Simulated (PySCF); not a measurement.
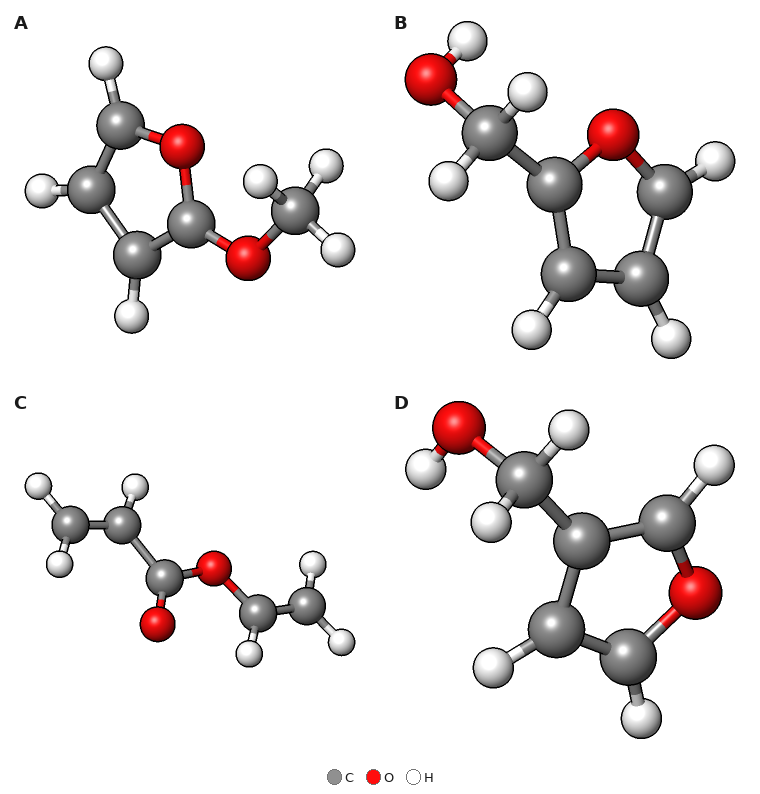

(Drawn from a calculation with PySCF.)

```xyz
13
charge 0, multiplicity 1
C    -3.0144   -0.3168    0.3368
C    -1.8402    0.2970    0.2276
O    -0.6765   -0.4191    0.2758
C     0.4969    0.2476    0.1416
O     0.5752    1.4375   -0.0076
C     1.6306   -0.6987    0.2050
C     2.8852   -0.2553    0.1034
H    -3.0802   -1.3991    0.4668
H    -3.9335    0.2681    0.2955
H    -1.7031    1.3728    0.0948
H     1.3866   -1.7555    0.3364
H     3.0761    0.8140   -0.0272
H     3.7387   -0.9355    0.1467
```

Which panel shows the molecule in this file?

Answer. C. The file holds C5H6O2, `C=COC(=O)C=C`.

Run times: 4 timed runs behind this (inputs of 13 atoms) took 28 s to 1.7 min of wall time each, on one thread (processor not recorded).
